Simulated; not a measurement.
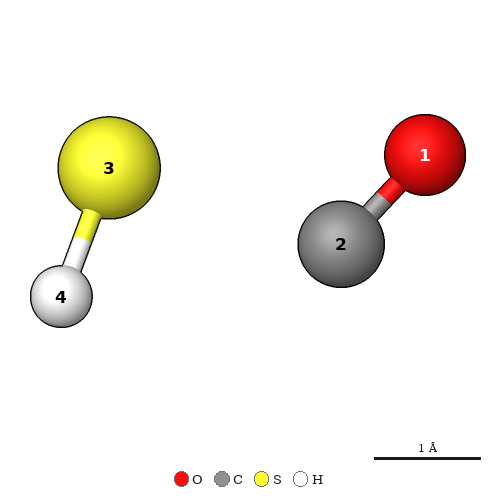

The atoms are numbered. Charge −1, singlet. The computed structure is the end point of a PBE-D4/def2-SVPD optimisation. No frequency run is at hand to confirm it as a minimum.

Give the bond lengths.

| bond | length (Å) |
| --- | --- |
| O1–C2 | 1.168 |
| S3–H4 | 1.362 |

Time and hardware: the calculation behind this (4 atoms in its input) needed 8 s on 2 threads of Arm Neoverse V1. The host was shared with other jobs. The program was a development build.
